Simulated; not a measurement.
```xyz
11

B    -0.7644    1.7888   -0.7032
O    -0.0988   -1.3260   -0.8092
O    -0.8535    0.9977    0.4010
O    -0.6973    3.1445   -0.6106
O    -0.7440    1.2038   -1.9471
Si   -0.9726   -0.6784    0.4340
H    -0.2066   -0.8207   -1.6280
H    -2.4239   -1.0111    0.3544
H    -0.3841   -1.1531    1.7096
H    -0.7232    3.4355    0.3064
H    -0.6821    1.8569   -2.6514
```

Geometry: PBE0-D4/def2-SVP.

Level of theory: isolated molecule in a Gaussian basis; Kohn-Sham density functional theory, functional PBE0.

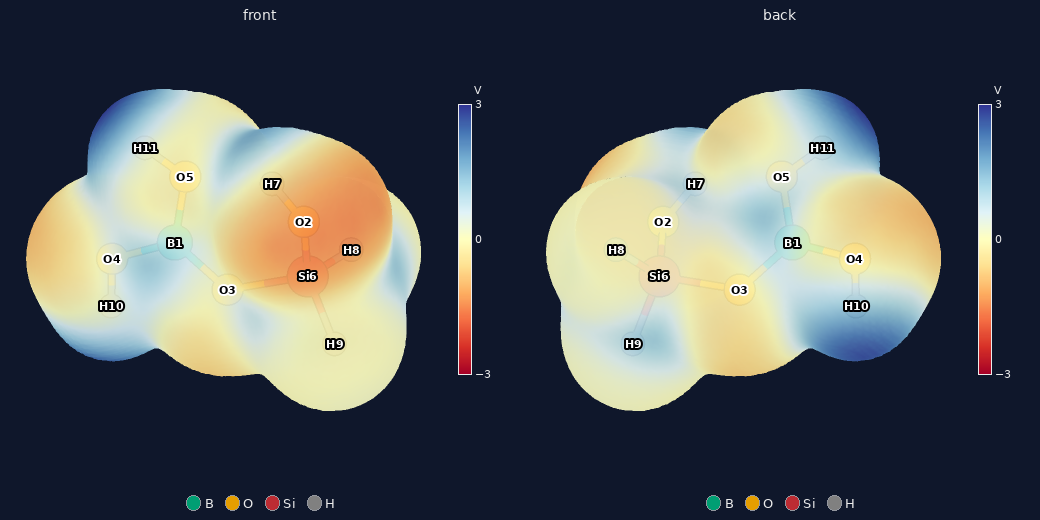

BH5O4Si (SMILES O[SiH2]OB(O)O). The electrostatic potential painted on the density surface at 0.002 e/bohr³, seen from the front and from behind; the colour scale runs from red (negative) to blue (positive).

**Describe the electrostatic potential map.**

The most negative region (about −1.5 V) lies over O2, the most positive (about +2.8 V) over H10 and H11. O2 is a likely acceptor of a hydrogen bond.

**How polar is the molecule by this calculation?**

Its dipole moment is 1.92 D.

Timing: the run behind this (11 atoms in its input) took 6.3 s of wall time on 2 threads of Arm Neoverse V1. The command was `dft run input.yaml --threads 2 --pin off --max-ram 5220MiB --events-out events.jsonl --progress --plain --runs-dir runs`. The host was shared with other jobs. The program was a development build.
